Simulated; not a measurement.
# ZnO4: from a guess to a relaxed structure

Aim: relax a trial structure of ZnO4 and see where it ends.

Method: DFT PBE, scalar-relativistic, plane waves, PAW.

## (1) The system as given

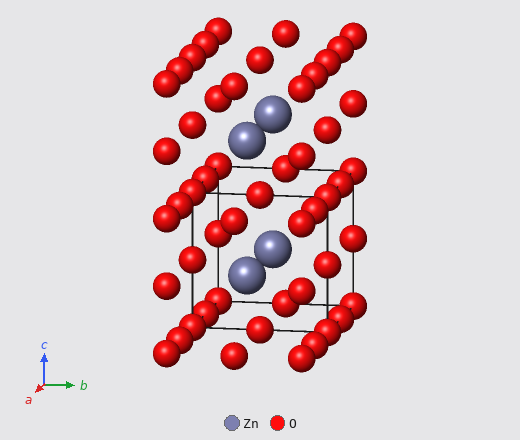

Start, viewed slightly off an axis; zinc blue, oxygen red. 2×1×2 cells are drawn. Atoms on the faces are drawn again on the opposite ones.

As a file:

```
Zn O
1.0
     3.89064    0.00000    0.00000
     0.00000    3.89064    0.00000
     0.00000    0.00000    3.89064
Zn O
1 4
Direct
  0.50000 0.50000 0.50000
  0.00000 0.00000 0.00000
  0.50000 0.00000 0.00000
  0.00000 0.50000 0.00000
  0.00000 0.00000 0.50000
```

The cell is invented: random cell by space group and Wyckoff sites (Pm-3m, No. 221). Lengths come from tabulated atomic sizes and are only a guess.

## (2) A first look at the guess

Contents of input.yaml:

```yaml
crystal:
  lattice:
    - [3.89063612, 0.0, 0.0]
    - [0.0, 3.89063612, 0.0]
    - [0.0, 0.0, 3.89063612]
  atoms:
    - { symbol: Zn, position: [0.5, 0.5, 0.5] }
    - { symbol: O, position: [0.0, 0.0, 0.0] }
    - { symbol: O, position: [0.5, 0.0, 0.0] }
    - { symbol: O, position: [0.0, 0.5, 0.0] }
    - { symbol: O, position: [0.0, 0.0, 0.5] }
basis:
  ecutwfc: 420
kpoints:
  mp_grid: { grid: [4, 4, 4] }
hamiltonian:
  xc: pbe
scf:
  occupations: { method: gaussian, width: 0.1 }
  lower_state_search: "off"
output:
  forces: true
  stress: true
  eigenvalues: true
```

Launch:

```console
dft run input.yaml --threads 1 --pin off --max-ram 2560MiB --backend cpu --events-out ev --progress --plain --runs-dir out
```

The program printed (excerpt; [...] marks lines left out):

```text
[...]
SCF converged after 8 iterations
Free energy (F): -5573.433753 eV
[...]
E sigma→0 (E₀):  -5573.417019 eV
Entropy (-TS):   -0.033467 eV (-6.693 meV/atom)
Fermi energy:    3.525895 eV
[...]
--- Forces (eV/Å), atoms counted from 1 ---
  atom   1  Zn     0.00000000     0.00000000    -0.00000000
  atom   2  O     -0.00000000     0.00000000    -0.00000000
  atom   3  O     -0.00000000    -0.00000000     0.00000000
  atom   4  O      0.00000000     0.00000000     0.00000000
  atom   5  O      0.00000000    -0.00000000     0.00000000
[...]
--- Stress (GPa, compression-positive) ---
      -17.959758      -0.000000       0.000000
        0.000000     -17.959758      -0.000000
        0.000000      -0.000000     -17.959758
  P = ⅓ Tr σ = -17.9598 GPa (-179.598 kbar)
--- Band table (eV; the first three rows and the last of 10) ---
  k-point 0: bands = ["-16.1536", "-11.9923", "-11.9923", "-10.2099", "-2.1787", "-2.1787", "-2.1787", "-2.0356", "-2.0356", "-1.9941", "-1.9941", "-1.9941", "2.7253", "2.7253", "2.7253", "2.9602", "2.9602", "2.9602", "3.7625", "7.0788", "7.0788", "7.0788", "14.1208"]
[...]
```

It took 2.6 s on 1 thread of AMD EPYC (Zen 3), shared host; peak memory 0.31 GiB.

The probe gives pressure -18.0 GPa, largest force 0.00 eV/Å, gap on this mesh none (metal). A cheap, loose relaxation comes first.

## (3) Spin check on a coarse mesh

Contents of input.yaml:

```yaml
crystal:
  lattice:
    - [3.89063612, 0.0, 0.0]
    - [0.0, 3.89063612, 0.0]
    - [0.0, 0.0, 3.89063612]
  atoms:
    - { symbol: Zn, position: [0.5, 0.5, 0.5] }
    - { symbol: O, position: [0.0, 0.0, 0.0], spin: 1.0 }
    - { symbol: O, position: [0.5, 0.0, 0.0], spin: 1.0 }
    - { symbol: O, position: [0.0, 0.5, 0.0], spin: 1.0 }
    - { symbol: O, position: [0.0, 0.0, 0.5], spin: 1.0 }
basis:
  ecutwfc: 420
kpoints:
  mp_grid: { grid: [4, 4, 4] }
hamiltonian:
  xc: pbe
scf:
  occupations: { method: gaussian, width: 0.1 }
  lower_state_search: "off"
output:
  forces: true
  stress: true
  eigenvalues: true
  populations: true
magnetization:
  spin_polarized: true
```

Launch:

```console
dft run input.yaml --threads 1 --pin off --max-ram 2560MiB --backend cpu --events-out ev --progress --plain --runs-dir out
```

The program printed (excerpt; [...] marks lines left out):

```text
[...]
SCF converged after 15 iterations
Magnetization: 1.5170 μB (18.7585 up, 17.2415 down)
Absolute magnetization: 1.7949 μB (∫|ρ↑−ρ↓|, with the PAW one-centre terms)
Spin contamination: 0.0255 ħ² per cell (⟨S²⟩ above its minimum at these occupations)
[...]
        0.000000     -16.794811       0.000000
        0.000000       0.000000     -16.794811
  P = ⅓ Tr σ = -16.7948 GPa (-167.948 kbar)
--- Band table (eV; the first three rows and the last of 20) ---
[... band rows left out ...]
[...]
--- Löwdin populations: 5 sites ---
  site symbol       q [e]    m [muB]
     0     Zn     10.6432    -0.0822
     1      O      5.9414    -0.0367
     2      O      6.4205     0.5562
     3      O      6.4205     0.5562
     4      O      6.4205     0.5562
  spilling = 0.004276 (of n_electrons = 36.000000)
```

It took 6.8 s on 1 thread of AMD EPYC (Zen 3), shared host; peak memory 0.33 GiB.

Site by site:

```tsv
atom	moment in the atom's sphere (μB)	Löwdin electrons
Zn1	-0.05	10.64
O2	-0.02	5.94
O3	0.49	6.42
O4	0.49	6.42
O5	0.49	6.42
```

The Löwdin counts miss 0.15 of the 36 electrons, which the atomic orbitals do not span, so they are no charges.

The same cell is solved with trial moments on O. The largest site moment that stays is 0.49 μB and the cell's total 1.52 μB. The workflow keeps spin only above 0.25 μB on a site, so spin is kept from here on.

## (4) Rough relaxation on the coarse mesh

input.yaml, as its differences from that of step 3:

```diff
@@ -27 +27,6 @@
   spin_polarized: true
+relax:
+  adjacent_minimum: "off"
+  f_tol: 0.04
+  max_steps: 70
+  cell: { stress_tol: 0.4 }
```

Launch:

```console
dft run input.yaml --threads 1 --pin off --max-ram 2560MiB --backend cpu --events-out ev --progress --plain --runs-dir out
```

The program printed:

```text
Warning: RAYON_NUM_THREADS=1 ignored (pool sized by the plan → 1); use --threads N
Engine: dft, x86_64-unknown-linux-gnu
Pseudopotentials: kind: paw
Pseudopotential: Zn, paw, valence charge 12, recommended cutoff 420 eV (normal), Zn.paw
Pseudopotential: O, paw, valence charge 6, recommended cutoff 420 eV (normal), O.paw
Functional definition: PBE
  parameter kappa = 0.804
  parameter beta = 0.06672455060314922
  exchange = pbe_x(kappa = kappa, mu = beta*pi^2/3)
  correlation = pbe_c(beta = beta)
Crystal: 5 atoms, lattice volume = 58.893 Å³
Basis set: ecut = 420 eV, 1189 PW (Γ), exchange–correlation on 54×54×54 points (8 copies of the dense FFT grid, shifted against one another)
Bands: 25, of which v1, the nominal top of the filled ones, is band 18 counted from 1 (17 counted from 0)
Symmetry: 48 space group operations
Space group: Pm-3m (ITA 221), of the structure as read, at distance tolerance 3.9e-5 Å
Magnetic group: BNS 221.92 (UNI 1594), of the structure as read, at distance tolerance 3.9e-5 Å
k-points: 10 of 64
Non-local potential: Zn, projectors of the file, l = 0: 2, l = 1: 2, l = 2: 3, l = 3: 1
Non-local potential: O, projectors of the file, l = 0: 2, l = 1: 2, l = 2: 1
PAW form: soft (Blöchl's): semilocal exchange-correlation on the pseudo side does not see the compensation charge
PAW one-centre angular grid: Zn, 590 points (default); XC on 64 Gauss nodes
PAW one-centre angular grid: O, 110 points (default); XC on 64 Gauss nodes
Initial density: superposition of atomic densities (chi_scale 0.1, normalization cell, long waves kept (reshape's long-wave potential 0.08 eV rms))
Starting moments: Σ|m| = 4 μB on 4 of 5 sites
Initial wavefunctions: pseudopotential atomic-orbital guess
Functional: x = pbe(κ = 0.804, μ = 0.2195149727645171), c = pbe(β = 0.06672455060314922)
SCF iter   1: F=—  HF=-5574.969717 eV  |F-HF|=—  |Δ(HF+E_count)|=         —  Δρ=9.24e-2 (↑8.71e-2 ↓9.24e-2)  dr2=1.38e1  dr2_m=1.03e0  M=1.562 μB ∫|m|=1.871 μB  β_m=0.30  ethr=3.10e-3  ⟨swp⟩=5.4  Hψ=2136  notcnv=0
preconditioner: auto → Resta (q_TF=auto, 2.513 Å⁻¹)  ε∞=6.9  [insulator: Δε(μ)=0.143 eV  Ē_g=11.910 eV  σ=0.100 eV  W_gap=0.57  n_scr=18 (ndim 8)  ℏωp=29.0 eV  f_vac=0.000  D(μ)=2.55/eV (n_scr^D=26)  ε∞_Penn≈6.9]
spin=Collinear: Resta preconditioning applied to the charge; magnetization (m = ρ↑ − ρ↓) channel mixes plain (no charge-response kernel on spin).
SCF iter   2: F=—  HF=-5573.808975 eV  |F-HF|=—  |Δ(HF+E_count)|=    1.16e0  Δρ=6.81e-2 (↑6.03e-2 ↓6.81e-2)  dr2=3.47e0  dr2_m=7.57e-1  M=1.531 μB ∫|m|=1.780 μB  β_m=0.30  ethr=3.10e-3  ⟨swp⟩=2.4  Hψ=1131  notcnv=0  defer=43
preconditioner: auto → Kerker (q_TF=auto, 2.513 Å⁻¹)  [metal: Δε(μ)=0.030 eV  Ē_g=11.531 eV  σ=0.100 eV  W_gap=0.17  n_scr=18 (ndim 8)  ℏωp=29.0 eV  f_vac=0.000  D(μ)=7.43/eV (n_scr^D=92)]
spin=Collinear: Kerker preconditioning applied to the charge; magnetization (m = ρ↑ − ρ↓) channel mixes plain (no charge-response kernel on spin).
SCF iter   3: F=—  HF=-5573.485462 eV  |F-HF|=—  |Δ(HF+E_count)|=   3.24e-1  Δρ=3.91e-2 (↑3.91e-2 ↓3.10e-2)  dr2=5.10e-1  dr2_m=3.80e-1  M=1.531 μB ∫|m|=1.752 μB  β_m=0.30  ethr=3.10e-3  ⟨swp⟩=2.0  Hψ=789  notcnv=0  defer=35
SCF iter   4: F=—  HF=-5573.460753 eV  |F-HF|=—  |Δ(HF+E_count)|=   2.47e-2  Δρ=2.50e-2 (↑2.50e-2 ↓2.39e-2)  dr2=1.72e-1  dr2_m=2.75e-1  M=1.509 μB ∫|m|=1.704 μB  β_m=0.30  ethr=1.42e-3  ⟨swp⟩=2.9  Hψ=873  notcnv=0  defer=35
SCF iter   5: F=—  HF=-5573.565982 eV  |F-HF|=—  |Δ(HF+E_count)|=   1.05e-1  Δρ=2.86e-2 (↑1.58e-2 ↓2.86e-2)  dr2=3.57e-1  dr2_m=2.00e-1  M=1.528 μB ∫|m|=1.736 μB  β_m=0.30  ethr=4.79e-4  ⟨swp⟩=2.0  Hψ=1038  notcnv=0  defer=38
SCF iter   6: F=—  HF=-5573.567556 eV  |F-HF|=—  |Δ(HF+E_count)|=   1.57e-3  Δρ=1.54e-2 (↑1.18e-2 ↓1.54e-2)  dr2=8.72e-3  dr2_m=9.80e-2  M=1.517 μB ∫|m|=1.726 μB  β_m=0.30  ethr=4.79e-4  ⟨swp⟩=2.2  Hψ=632  notcnv=0  defer=38
SCF iter   7: F=—  HF=-5573.590863 eV  |F-HF|=—  |Δ(HF+E_count)|=   2.33e-2  Δρ=1.01e-2 (↑9.57e-3 ↓1.01e-2)  dr2=1.14e-3  dr2_m=5.17e-2  M=1.517 μB ∫|m|=1.729 μB  β_m=0.30  ethr=2.42e-5  ⟨swp⟩=1.7  Hψ=816  notcnv=0  defer=38
Mixer restart at iter 7: flushing history
spin-set hold released at iteration 7 (site moments contracting): the magnetisation degrees of freedom join the quasi-Newton model from the next iteration; the mixer history was flushed
SCF iter   8: F=—  HF=-5573.603747 eV  |F-HF|=—  |Δ(HF+E_count)|=   1.29e-2  Δρ=7.57e-3 (↑6.94e-3 ↓7.57e-3)  dr2=9.10e-4  dr2_m=2.82e-2  M=1.516 μB ∫|m|=1.733 μB  β_m=0.65  ethr=3.17e-6  ⟨swp⟩=2.0  Hψ=810  notcnv=0  defer=38
SCF iter   9: F=—  HF=-5573.618573 eV  |F-HF|=—  |Δ(HF+E_count)|=   1.48e-2  Δρ=1.10e-3 (↑1.10e-3 ↓4.15e-4)  dr2=4.27e-4  dr2_m=2.15e-4  M=1.516 μB ∫|m|=1.772 μB  β_m=0.72  ethr=2.53e-6  ⟨swp⟩=2.0  Hψ=843  notcnv=0  defer=38
SCF iter  10: F=—  HF=-5573.618685 eV  |F-HF|=—  |Δ(HF+E_count)|=   1.13e-4  Δρ=9.89e-4 (↑1.82e-4 ↓9.89e-4)  dr2=7.09e-4  dr2_m=1.18e-4  M=1.517 μB ∫|m|=1.783 μB  β_m=0.70  ethr=1.18e-6  ⟨swp⟩=2.0  Hψ=762  notcnv=0  defer=38
SCF iter  11: F=—  HF=-5573.618648 eV  |F-HF|=—  |Δ(HF+E_count)|=   3.75e-5  Δρ=3.72e-4 (↑3.72e-4 ↓8.84e-5)  dr2=5.99e-5  dr2_m=2.32e-5  M=1.516 μB ∫|m|=1.789 μB  β_m=0.72  ethr=1.18e-6  ⟨swp⟩=1.6  Hψ=594  notcnv=0  defer=38
SCF iter  12: F=—  HF=-5573.618894 eV  |F-HF|=—  |Δ(HF+E_count)|=   2.47e-4  Δρ=1.34e-4 (↑7.77e-5 ↓1.34e-4)  dr2=8.40e-6  dr2_m=3.61e-6  M=1.517 μB ∫|m|=1.795 μB  β_m=0.64  ethr=1.66e-7  ⟨swp⟩=2.0  Hψ=698  notcnv=0  defer=38
SCF iter  13: F=—  HF=-5573.618893 eV  |F-HF|=—  |Δ(HF+E_count)|=   1.71e-6  Δρ=4.87e-5 (↑3.34e-5 ↓4.87e-5)  dr2=2.01e-7  dr2_m=8.55e-7  M=1.517 μB ∫|m|=1.797 μB  β_m=0.74  ethr=2.33e-8  ⟨swp⟩=2.1  Hψ=683  notcnv=0  defer=38
SCF iter  14: F=—  HF=-5573.618893 eV  |F-HF|=—  |Δ(HF+E_count)|=   8.59e-7  Δρ=1.84e-5 (↑1.32e-5 ↓1.84e-5)  dr2=5.94e-8  dr2_m=1.16e-7  M=1.517 μB ∫|m|=1.798 μB  β_m=0.87  ethr=2.78e-10  ⟨swp⟩=8.2  Hψ=2255  notcnv=0
iter 15 did not close the SCF: its close was put off until two iterations running show no level that it waits for move by more than its bar (scf_convergence_deferred on its scf_iter line)
SCF iter  15: F=-5573.618894 eV  HF=-5573.618894 eV  |F-HF|=1.18e-9  |Δ(HF+E_count)|=   1.41e-7  Δρ=3.55e-6 (↑3.55e-6 ↓1.81e-6)  dr2=8.92e-9  dr2_m=2.43e-9  M=1.517 μB ∫|m|=1.798 μB  β_m=0.94  ethr=1.65e-10  ⟨swp⟩=3.9  Hψ=1407  notcnv=0
SCF iter  16: F=-5573.618894 eV  HF=-5573.618894 eV  |F-HF|=1.06e-10  |Δ(HF+E_count)|=   3.53e-9  Δρ=4.78e-7 (↑3.52e-7 ↓4.78e-7)  dr2=2.69e-10  dr2_m=2.82e-11  M=1.517 μB ∫|m|=1.798 μB  ethr=2.48e-11  ⟨swp⟩=1.1  Hψ=1392  notcnv=0
SCF 1 converged in 16 iterations: F = -5573.618894 eV  dr2 = 2.69e-10
relax step   1: F+E_penalty+E_count = -5573.61889354 eV  Δ(F+E_penalty+E_count) = +0.000e0 eV  max|allowed force component| = 1.251e-28 eV/Å  Δτ_max = 0.0000 Å  P = -16.795 GPa  Ω = 58.893 Å³  (16 SCF iters, dr2 threshold 1.00e-7 eV, accepted)
[... 21 lines left out ...]
relax step   2: F+E_penalty+E_count = -5574.28342766 eV  Δ(F+E_penalty+E_count) = -6.645e-1 eV  max|allowed force component| = 6.041e-30 eV/Å  Δτ_max = 0.0000 Å  P = -5.948 GPa  Ω = 50.693 Å³  energy of the carried Pulay correction = +4.703e-2 eV  (10 SCF iters, dr2 threshold 5.00e-7 eV, accepted)
[... 15 lines left out ...]
relax step   3: F+E_penalty+E_count = -5574.35848104 eV  Δ(F+E_penalty+E_count) = -7.505e-2 eV  max|allowed force component| = 4.431e-30 eV/Å  Δτ_max = 0.0000 Å  P = +1.920 GPa  Ω = 47.105 Å³  energy of the carried Pulay correction = +6.990e-2 eV  (8 SCF iters, dr2 threshold 5.00e-7 eV, accepted)
[... 13 lines left out ...]
relax step   4: F+E_penalty+E_count = -5574.35717633 eV  Δ(F+E_penalty+E_count) = +1.305e-3 eV  max|allowed force component| = 2.491e-30 eV/Å  Δτ_max = 0.0000 Å  P = -0.283 GPa  Ω = 47.933 Å³  energy of the carried Pulay correction = +6.449e-2 eV  (7 SCF iters, dr2 threshold 5.00e-7 eV, accepted)
[... 14 lines left out ...]
relax step   5: F+E_penalty+E_count = -5574.33235011 eV  Δ(F+E_penalty+E_count) = +2.483e-2 eV  max|allowed force component| = 4.301e-30 eV/Å  Δτ_max = 0.0000 Å  P = -1.209 GPa  Ω = 47.933 Å³  stress off target by 1.21e0 GPa  SCF on the basis re-selected at this cell (its energy is not comparable with the rows above)  (8 SCF iters)
[... 14 lines left out ...]
relax step   6: F+E_penalty+E_count = -5574.33721610 eV  Δ(F+E_penalty+E_count) = -4.866e-3 eV  max|allowed force component| = 3.224e-29 eV/Å  Δτ_max = 0.0000 Å  P = +0.035 GPa  Ω = 47.473 Å³  energy of the carried Pulay correction = +3.160e-3 eV  (7 SCF iters, dr2 threshold 5.00e-7 eV, accepted)
[... 9 lines left out ...]
relax step   7: F+E_penalty+E_count = -5574.33358964 eV  Δ(F+E_penalty+E_count) = +3.626e-3 eV  max|allowed force component| = 4.581e-29 eV/Å  Δτ_max = 0.0000 Å  P = -0.054 GPa  Ω = 47.473 Å³  stress off target by 5.42e-2 GPa  SCF on the basis re-selected at this cell (its energy is not comparable with the rows above)  (5 SCF iters)
basis re-selected at this cell: Δ(F+E_penalty+E_count) = +3.626e-3 eV, ΔP = -0.089 GPa vs the last step (what re-selecting the basis moved, of the pressure what is left beyond the Pulay correction that the steps carried, after the strain that the cell walked since its last selection, with what the two solves' SCF thresholds leave and, on support functions, any second-order correction that the steps lacked; it is no measure of the basis error at this ecutwfc). This SCF's stress stands 5.42e-2 GPa from its target on what of the cell is left free (relax.cell.stress_tol is 4.00e-1 GPa) and its largest allowed force component is 4.58e-29 eV/Å (relax.f_tol is 4.00e-2 eV/Å): within both
SCF converged after 5 iterations
Magnetization: 1.4994 μB (18.7497 up, 17.2503 down)
Absolute magnetization: 1.6271 μB (∫|ρ↑−ρ↓|, with the PAW one-centre terms)
Spin contamination: 0.0096 ħ² per cell (⟨S²⟩ above its minimum at these occupations)
Per-site moments (μB) at R_I (Å): [(-0.01746988270481431, 1.0561483163306862), (0.029862530521541933, 0.7468096364161831), (0.43689785936602366, 0.7468096364161831), (0.4368978593660238, 0.7468096364161831), (0.4368978593660236, 0.7468096364161831)]
Free energy (F): -5574.333590 eV
Harris-Foulkes:  -5574.333590 eV  (|F-HF|=1.96e-9)
Internal energy: -5574.314609 eV  (E = F + TS)
E sigma→0 (E₀):  -5574.324099 eV
Entropy (-TS):   -0.018981 eV (-3.796 meV/atom)
Fermi energy:    6.441429 eV
--- Per-component energies (eV) ---
  E_band       = -13.461004
  E_kinetic    = 809.948444
  E_local      = -2661.262469  (includes V_loc(G=0)·N_el)
  E_nonlocal   = 815.417839
  E_hartree    = 993.100409
  E_xc         = -424.065369
  E_vxc        = -417.840761  (∫ρ·V_xc dr)
  E_paw        = -2461.255154  (= ΣΔE_a)
  E_vpaw       = -545.933799  (= ΣTr[D̂ρ^β])
  E_aug_tail   = 0.008554  (compensation charges beyond the density's cutoff)
  E_ewald      = -2646.206862
  E_smearing   = -0.018981  (= −TS)
  E_closure    = 0.000000  (closes the sum)
  Σ components = -5574.333590   (vs F -5574.333590, Δ=0.00e0)
--- Forces (eV/Å), atoms counted from 1 ---
  atom   1  Zn     0.00000000     0.00000000     0.00000000
  atom   2  O     -0.00000000     0.00000000     0.00000000
  atom   3  O      0.00000000     0.00000000     0.00000000
  atom   4  O      0.00000000    -0.00000000    -0.00000000
  atom   5  O     -0.00000000    -0.00000000     0.00000000
  max |Σ_I F_I| component: 4.44e-29 eV/Å
--- Stress (GPa, compression-positive) ---
       -0.054209       0.000000       0.000000
        0.000000      -0.054209       0.000000
        0.000000       0.000000      -0.054209
  P = ⅓ Tr σ = -0.0542 GPa (-0.542 kbar)
--- Band table (eV; the first three rows and the last of 20) ---
  k-point 0 ↑: bands = ["-15.4677", "-10.0290", "-10.0290", "-7.2192", "-1.2565", "-1.2565", "-1.2565", "0.9259", "0.9259", "0.9851", "0.9851", "0.9851", "4.7124", "4.7124", "4.7124", "4.9204", "4.9204", "4.9204", "7.1416", "10.8013", "10.8013", "10.8013", "18.5649", "18.5649", "18.5649"]
  k-point 1 ↑: bands = ["-15.1751", "-10.6270", "-9.9984", "-7.6670", "-1.1372", "-1.1372", "0.5403", "0.8008", "0.9772", "0.9772", "0.9860", "0.9881", "3.8155", "4.4170", "4.4170", "4.8484", "5.0058", "5.0058", "8.7906", "9.1771", "10.8055", "10.8055", "15.5229", "17.7216", "17.7216"]
  k-point 2 ↑: bands = ["-14.7927", "-11.3638", "-9.9674", "-7.8535", "-1.0139", "-1.0139", "0.6754", "0.9911", "0.9964", "0.9964", "1.0187", "1.9377", "4.0289", "4.0289", "4.7857", "5.1656", "5.1656", "5.4139", "5.6495", "10.6852", "10.8139", "10.8139", "13.2809", "17.1025", "17.1025"]
  k-point 9 ↓: bands = ["-12.7657", "-10.3874", "-10.3874", "-10.3874", "1.0400", "1.0400", "1.0400", "1.0493", "1.0493", "2.2637", "2.2637", "2.2637", "5.1051", "5.1051", "5.1051", "6.0369", "6.0369", "6.8034", "7.1284", "7.1284", "7.1284", "7.8704", "17.2585", "17.2585", "17.2585"]
--- Relaxed structure (5 steps of the walk, 5 accepted, 2 SCFs on fresh bases) ---
  F+E_penalty+E_count = -5574.33358964 eV   max|allowed force component| = 4.581e-29 eV/Å   (the final SCF, on the basis selected at the relaxed cell)
  cell:  # Å, volume = 47.4731 Å³
    - [3.620895206866343, -2.4074124304840448e-33, -2.1185229388259594e-33]
    - [-1.380249793477519e-33, 3.620895206866343, 1.2839532962581572e-34]
    - [-1.6049416203226963e-33, 1.2839532962581572e-34, 3.620895206866343]
  atoms:
    - { symbol: Zn, position: [0.5000000000000001, 0.5000000000000001, 0.5000000000000001] }
    - { symbol: O, position: [-4.752160545435682e-34, 2.9701003409160075e-35, 1.1220379065614228e-34] }
    - { symbol: O, position: [0.5000000000000001, -4.158140477256911e-34, -1.9800668939318233e-35] }
    - { symbol: O, position: [9.14955910571213e-34, 0.5000000000000001, -1.9800668939318644e-35] }
    - { symbol: O, position: [9.06705631846501e-34, 2.9701003409049856e-35, 0.5000000000000001] }
--- Löwdin populations: 5 sites ---
  site symbol       q [e]    m [muB]
     0     Zn     10.5744    -0.0376
     1      O      5.8746     0.0231
     2      O      6.4577     0.5128
     3      O      6.4577     0.5128
     4      O      6.4577     0.5128
  spilling = 0.004941 (of n_electrons = 36.000000)
```

It took 35 s on 1 thread of AMD EPYC (Zen 3), shared host; peak memory 0.35 GiB.

Relaxation path:

| step | energy from step 1 (eV/cell) | largest force component (eV/Å) | pressure (GPa) | volume (Å³) |
| --- | --- | --- | --- | --- |
| 1 | 0.0000 | 0.0000 | -16.79 | 58.89 |
| 2 | -0.6645 | 0.0000 | -5.95 | 50.69 |
| 3 | -0.7396 | 0.0000 | 1.92 | 47.11 |
| 4 | -0.7383 | 0.0000 | -0.28 | 47.93 |
| 5 | -0.7135 | 0.0000 | -1.21 | 47.93 |
| 6 | -0.7183 | 0.0000 | 0.03 | 47.47 |
| 7 | -0.7147 | 0.0000 | -0.05 | 47.47 |

Step 1 is the start. Steps 5, 7 each repeat the geometry before them on a plane-wave basis chosen anew, so the energy can jump there without any move. The walk judges its steps with a correction for the finite basis (Pulay term) that this column leaves out, so accepted steps can climb here and lower ones be refused.

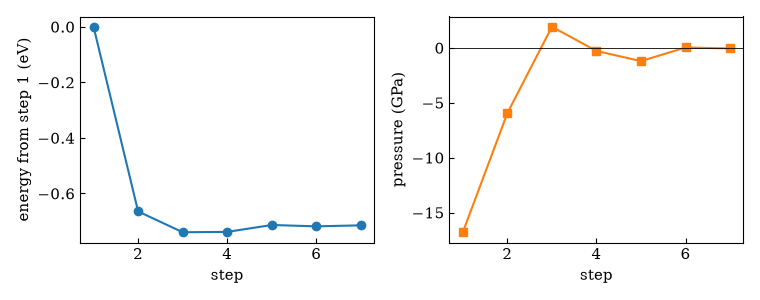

Energy and pressure along the relaxation.

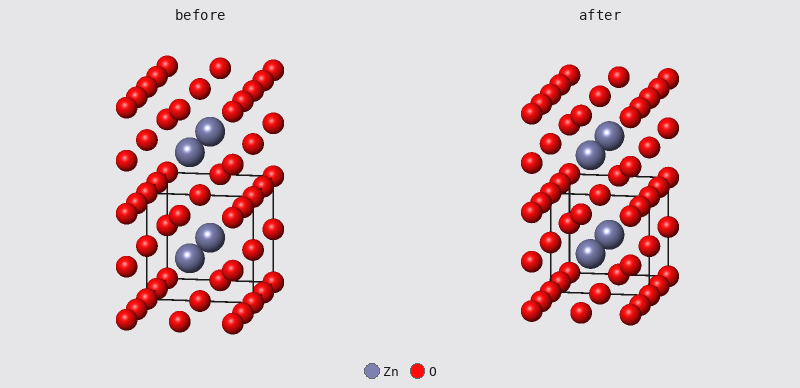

Before and after, at one scale.

|  | before | after | change |
| --- | --- | --- | --- |
| a (Å) | 3.891 | 3.621 | -6.9 % |
| b (Å) | 3.891 | 3.621 | -6.9 % |
| c (Å) | 3.891 | 3.621 | -6.9 % |
| volume (Å³/atom) | 11.78 | 9.49 | -19.4 % |
| shortest distance (Å) | 1.945 | 1.810 | -6.9 % |
| space group (0.01 Å) | Pm-3m | Pm-3m | same |

Forces and stress were held to the start's 48 operations: a distortion of lower symmetry was not tested.

Site by site:

```tsv
atom	moment in the atom's sphere (μB)	Löwdin electrons
Zn1	-0.02	10.57
O2	0.03	5.87
O3	0.44	6.46
O4	0.44	6.46
O5	0.44	6.46
```

The Löwdin counts miss 0.18 of the 36 electrons, which the atomic orbitals do not span, so they are no charges.

(Part 1 of 3 ends here.)
